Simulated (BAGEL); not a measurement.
# C2H4N2O2 (oxamide): HF/STO-3G (density fitting with cc-pvqz-jkfit)

Aim: the energy change on altering one bond length of C2H4N2O2 (oxamide) at HF/STO-3G (density fitting with cc-pvqz-jkfit), from 2 runs. 

The results are computed with BAGEL 1.2.2.

1 further run of the same task is left out (set aside as unsound or not needed).

### Step 1. Starting point

C2H4N2O2: 10 atoms, total charge 0, spin state singlet. SMILES: `NC(=O)C(N)=O`. The shape is that of a PBE0-D4/def2-TZVP optimisation. This is one conformer, not always the lowest.

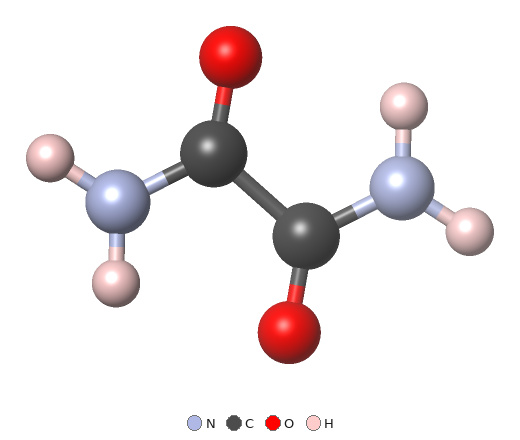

Viewed from a chosen angle; nitrogen light blue, carbon dark grey, oxygen red, hydrogen pink.

### Step 2. The energy at HF/STO-3G (density fitting with cc-pvqz-jkfit)

hf.json reads:

```json
{ "bagel": [

{
  "title": "molecule",
  "basis": "sto-3g",
  "df_basis": "cc-pvqz-jkfit",
  "angstrom": true,
  "geometry": [
    { "atom": "N", "xyz": [      -0.153070,      -1.753170,      -0.204930 ] },
    { "atom": "C", "xyz": [       0.489860,      -0.586440,      -0.099470 ] },
    { "atom": "O", "xyz": [       1.691220,      -0.413040,      -0.146960 ] },
    { "atom": "C", "xyz": [      -0.489870,       0.586440,       0.099420 ] },
    { "atom": "N", "xyz": [       0.153080,       1.753140,       0.205140 ] },
    { "atom": "O", "xyz": [      -1.691240,       0.413070,       0.146690 ] },
    { "atom": "H", "xyz": [       0.360830,      -2.605300,      -0.338200 ] },
    { "atom": "H", "xyz": [      -1.158670,      -1.745250,      -0.146670 ] },
    { "atom": "H", "xyz": [      -0.360840,       2.605290,       0.338200 ] },
    { "atom": "H", "xyz": [       1.158680,       1.745240,       0.146770 ] }
  ]
},

{ "title": "hf" },

{ "title": "print", "file": "orbitals.molden", "orbitals": true }

]}
```

Run with:

```sh
$ BAGEL_NUM_THREADS=1 BAGEL hf.json > hf.out
```

The program printed:

```text
* using 1 threads per process

  ===============================================================
  ===============================================================

  *** Geometry ***

  { "atom" : "N", "xyz" : [     -0.289260,     -3.313011,     -0.387262 ] },
  { "atom" : "C", "xyz" : [      0.925701,     -1.108211,     -0.187971 ] },
  { "atom" : "O", "xyz" : [      3.195943,     -0.780532,     -0.277714 ] },
  { "atom" : "C", "xyz" : [     -0.925720,      1.108211,      0.187877 ] },
  { "atom" : "N", "xyz" : [      0.289279,      3.312954,      0.387658 ] },
  { "atom" : "O", "xyz" : [     -3.195980,      0.780589,      0.277204 ] },
  { "atom" : "H", "xyz" : [      0.681870,     -4.923303,     -0.639105 ] },
  { "atom" : "H", "xyz" : [     -2.189569,     -3.298045,     -0.277166 ] },
  { "atom" : "H", "xyz" : [     -0.681889,      4.923285,      0.639105 ] },
  { "atom" : "H", "xyz" : [      2.189588,      3.298026,      0.277355 ] },

  Number of auxiliary basis functions:      840

  Since a DF basis is specified, we compute 2- and 3-index integrals:
    o Being stored without compression. Storage requirement is 0.008 GB

  Number of basis functions:       34
  Number of electrons      :       46

    * METHOD: MOLECULE                             0.74

  *** RHF ***

  === Nuclear Repulsion ===
   234.5709843434

      * DIIS with orbital gradients will be used.

  === RHF iteration (sto-3g) ===
      0       -331.97508536          0.02625604           0.06
      1       -332.12524672          0.02046203           0.05
      2       -332.23855440          0.00180323           0.05
      3       -332.24192560          0.00069898           0.05
      4       -332.24244592          0.00024735           0.06
      5       -332.24251142          0.00006798           0.06
      6       -332.24251506          0.00001486           0.05
      7       -332.24251523          0.00000471           0.05
      8       -332.24251524          0.00000107           0.05
      9       -332.24251524          0.00000027           0.06
     10       -332.24251524          0.00000006           0.05
     11       -332.24251524          0.00000002           0.05
     12       -332.24251524          0.00000001           0.05
    * SCF iteration converged.

    * Permanent dipole moment:
           (    0.000012,    -0.000009,     0.000119) a.u.

    * METHOD: HF                                   0.84

    * METHOD: PRINT                                0.00

  ===============================================================
```

It took 1.8 s on 1 thread of Arm Neoverse V1, shared host.

### Step 3. The distorted shape

hf.json reads:

```json
{ "bagel" : [

{
  "title" : "molecule",
  "basis" : "sto-3g",
  "df_basis" : "cc-pvqz-jkfit",
  "angstrom" : true,
  "geometry" : [
    { "atom" : "N", "xyz" : [   -0.513518,   -1.805196,   -0.190681 ] },
    { "atom" : "C", "xyz" : [    0.129412,   -0.638466,   -0.085221 ] },
    { "atom" : "O", "xyz" : [    1.691220,   -0.413040,   -0.146960 ] },
    { "atom" : "C", "xyz" : [   -0.850318,    0.534414,    0.113669 ] },
    { "atom" : "N", "xyz" : [   -0.207368,    1.701114,    0.219389 ] },
    { "atom" : "O", "xyz" : [   -2.051688,    0.361044,    0.160939 ] },
    { "atom" : "H", "xyz" : [    0.000382,   -2.657326,   -0.323951 ] },
    { "atom" : "H", "xyz" : [   -1.519118,   -1.797276,   -0.132421 ] },
    { "atom" : "H", "xyz" : [   -0.721288,    2.553264,    0.352449 ] },
    { "atom" : "H", "xyz" : [    0.798232,    1.693214,    0.161019 ] }
  ]
},
{ "title" : "hf" },
{ "title" : "print", "file" : "orbitals.molden", "orbitals" : true }

]}
```

Run with:

```sh
$ BAGEL_NUM_THREADS=1 BAGEL hf.json > hf.out
```

The program printed:

```text
* using 1 threads per process

  ===============================================================
  ===============================================================

  *** Geometry ***

  { "atom" : "N", "xyz" : [     -0.970408,     -3.411326,     -0.360335 ] },
  { "atom" : "C", "xyz" : [      0.244553,     -1.206526,     -0.161044 ] },
  { "atom" : "O", "xyz" : [      3.195943,     -0.780532,     -0.277714 ] },
  { "atom" : "C", "xyz" : [     -1.606868,      1.009896,      0.214803 ] },
  { "atom" : "N", "xyz" : [     -0.391869,      3.214640,      0.414585 ] },
  { "atom" : "O", "xyz" : [     -3.877128,      0.682274,      0.304131 ] },
  { "atom" : "H", "xyz" : [      0.000722,     -5.021618,     -0.612179 ] },
  { "atom" : "H", "xyz" : [     -2.870717,     -3.396359,     -0.250239 ] },
  { "atom" : "H", "xyz" : [     -1.363037,      4.824970,      0.666032 ] },
  { "atom" : "H", "xyz" : [      1.508440,      3.199711,      0.304282 ] },

  Number of auxiliary basis functions:      840

  Since a DF basis is specified, we compute 2- and 3-index integrals:
    o Being stored without compression. Storage requirement is 0.008 GB

  Number of basis functions:       34
  Number of electrons      :       46

    * METHOD: MOLECULE                             0.74

  *** RHF ***

  === Nuclear Repulsion ===
   224.9461965262

      * DIIS with orbital gradients will be used.

  === RHF iteration (sto-3g) ===
      0       -331.69901367          0.03404010           0.06
      1       -331.47795770          0.04855661           0.05
      2       -332.11628142          0.00586282           0.05
      3       -332.12768351          0.00236724           0.05
      4       -332.13151009          0.00115542           0.05
      5       -332.13262964          0.00070120           0.05
      6       -332.13334584          0.00025894           0.05
      7       -332.13345068          0.00009050           0.05
      8       -332.13346192          0.00003396           0.05
      9       -332.13346314          0.00001199           0.05
     10       -332.13346319          0.00000595           0.05
     11       -332.13346321          0.00000153           0.05
     12       -332.13346321          0.00000078           0.05
     13       -332.13346321          0.00000045           0.05
     14       -332.13346321          0.00000020           0.05
     15       -332.13346321          0.00000012           0.05
     16       -332.13346321          0.00000006           0.05
     17       -332.13346321          0.00000003           0.05
     18       -332.13346321          0.00000001           0.05
     19       -332.13346321          0.00000000           0.05
    * SCF iteration converged.

    * Permanent dipole moment:
           (    0.537881,     0.200859,    -0.006132) a.u.

    * METHOD: HF                                   1.21

    * METHOD: PRINT                                0.00

  ===============================================================
```

It took 2.1 s on 1 thread of Arm Neoverse V1, shared host.

### Step 4. What came out

At HF/STO-3G (density fitting with cc-pvqz-jkfit):

| quantity | value |
| --- | --- |
| first shape: total energy | -332.24252 Eh |
| first shape: dipole moment | 0.00 D |
| first shape: HOMO energy | -7.93 eV |
| first shape: LUMO energy | 7.07 eV |
| first shape: HOMO–LUMO gap | 15.00 eV |
| distorted shape: total energy | -332.13346 Eh |
| distorted shape: dipole moment | 1.46 D |
| distorted shape: HOMO energy | -6.38 eV |
| distorted shape: LUMO energy | 5.57 eV |
| distorted shape: HOMO–LUMO gap | 11.94 eV |
| energy change with the C2–O3 bond stretched from 1.215 to 1.579 Å | 2.967 eV |

What this shows: With the C2–O3 bond stretched from 1.215 to 1.579 Å the energy rises by 2.97 eV (286 kJ/mol). The first shape isn't relaxed at this level, so the change isn't measured from a minimum. The minimal basis adds a large error of its own.
